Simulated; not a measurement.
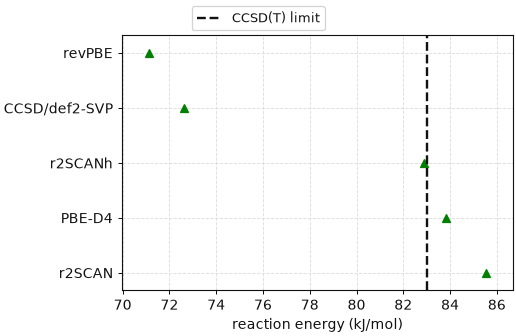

Electronic reaction energy of C₂H₈AlN (C[N](C)[AlH2]) + H₂ ([H][H]) → AlH₃ ([AlH3]) + C₂H₇N (CNC) (SMILES in brackets) at several levels (functionals in def2-TZVPP unless a basis is named), isolated molecules at PBE0-D4 triple-zeta geometries, minima by their frequencies, no zero-point or thermal terms. The line is frozen-core CCSD(T) at the basis limit (MP2 extrapolated from triple and quadruple zeta, plus CCSD(T) less MP2 in a smaller set). No dispersion term is added to revPBE, r2SCANh and r2SCAN. The distance of CCSD/def2-SVP to the limit includes basis error.

> What do zero-point energy and temperature add?

Zero-point change 13.3 kJ/mol; at 298.15 K and 1 bar the CCSD(T) limit plus thermal terms gives an enthalpy of reaction of 93.0 and a free energy of 82.4 kJ/mol (harmonic PBE0-D4 modes, ideal gas).

> Which level comes closest to the line (CCSD(T) limit), and which misses most?

Closest r2SCANh (82.9 kJ/mol), against 83.0 kJ/mol; farthest revPBE (71.1 kJ/mol).
